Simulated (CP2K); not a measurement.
Consider 2-chlorothiophene at its PBE geometry (Å).

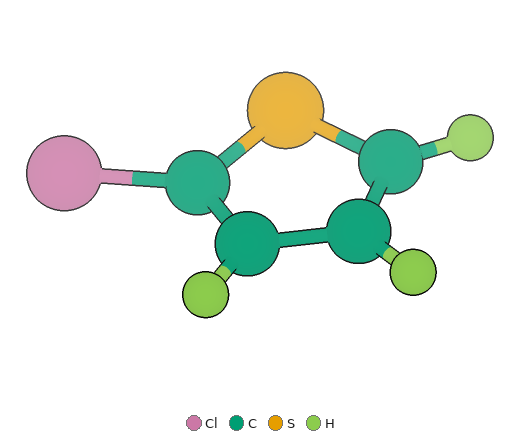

The molecule (chlorine pink, carbon teal, sulfur orange, hydrogen green).

```xyz
9

Cl    2.9079    0.7107   -0.1005
C     1.2122    0.4261   -0.0265
C     0.5659   -0.7863   -0.1114
C    -0.8468   -0.6362   -0.0138
C    -1.2397    0.6732    0.1414
S     0.1084    1.7427    0.1705
H     1.0850   -1.7323   -0.2401
H    -1.5473   -1.4674   -0.0586
H    -2.2456    1.0695    0.2390
```

Method: CP2K XAS_TDP, all-electron GAPW, PBEh(45%), aug-pc-1, TDA, GW2X-corrected core level, ZORA, spin–orbit coupling.

Question: Where do the S L₂,₃-edge lines lie, and how strong are they?

Leading lines: S6 168.00 eV. The leading line of an atom is its first one with 35 % of the strongest within 2.5 eV of its lowest line over the strength cut. Core ionisation energies at this level: S6 170.69/170.81/171.88 eV; the 2p½ level lies 1.13 eV above the 2p3/2 pair.

The first six lines of each atom with a strength over 0.0003:

```tsv
atom	energy (eV)	states	strength, one atom	above the computed threshold
S6 (bonded to 2 C)	166.39	2	0.0017	
	166.47	3	0.0008	
	166.52	1	0.0004	
	166.66	2	0.0005	
	166.89	1	0.0018	
	167.52	1	0.0021
```

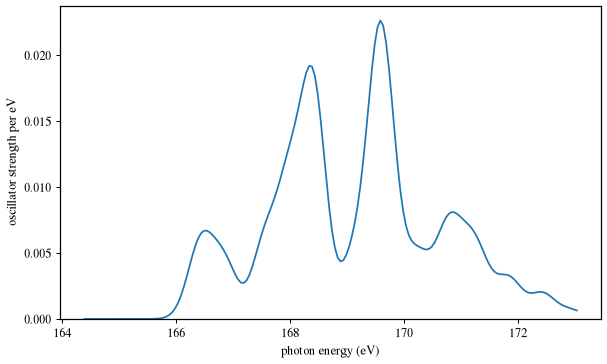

All atoms added, broadened by 0.5 eV.

Lines are vertical, at one geometry, with no vibrational structure. GW2X ionisation energies and lines can be off by 1 to 2 eV either way, and a good line position may hide errors that cancel. Rydberg lines, and the discretised continuum above threshold, depend on the basis and the box.

Measured cost: 34 s on 2 threads of Arm Neoverse V2, shared host (CP2K, core-level spectrum, PBEh(45%), all-electron, C4H3ClS, 9 atoms, basis aug-pc-1).

[Banner, clock and machine lines of the logs are left out without a mark of their own.]

[Logs are printed without paths, hosts, clocks, repeated set-up lines and the standing remarks that a program may print on its own settings, such as how far it seeks lower states.]

[Hosts, paths, dates, database ids (printed as entryN), source tags and the programs' standing remarks are cut or masked in the printed files.]
